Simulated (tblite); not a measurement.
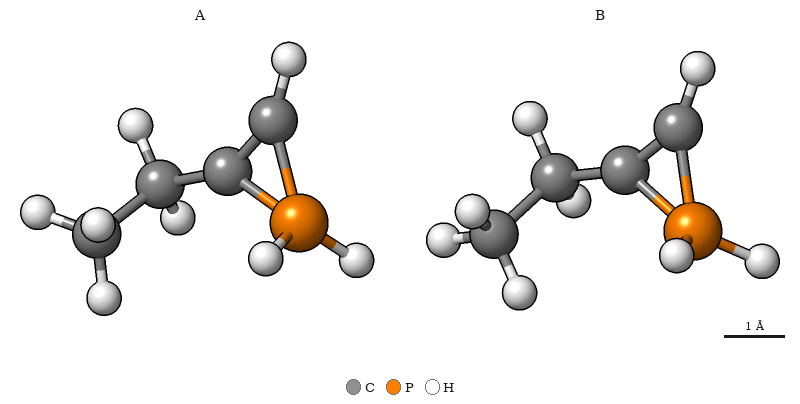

Two geometries of C4H8P (charge +1), drawn at one scale. One is the start of a relaxation, the other its converged end. A ball-and-stick model, seen at a tilt.

Computed with GFN2-xTB geometry optimisation, gas phase in tblite 0.8.0. 

Question: Which one is relaxed?

Answer: Structure B is the relaxed one. An H atom moves most after the best rigid fit: 0.57 Å. Largest moves by element: H 0.57 Å, P 0.20 Å, C 0.16 Å. Near-neighbour distances that change, for instance: C–C 1.525 → 1.456 Å, C–H 1.122 → 1.086 Å, C–H 1.096 → 1.070 Å, C–P 1.808 → 1.782 Å. Among the angles between lasting bonds that change: C–P–H 113.1° → 122.6°, H–P–H 121.6° → 114.7°, C–C–H 150.3° → 143.8°. Groups turn about C–C by about 35°. Over 74 geometry steps the energy falls by 0.296 eV.

The GFN2-xTB geometry optimisation behind this (13 atoms in its input) took 0.33 s of wall time on one thread of Arm Neoverse V1, with a peak memory of 0.18 GiB. The host was shared, so the time is rough.
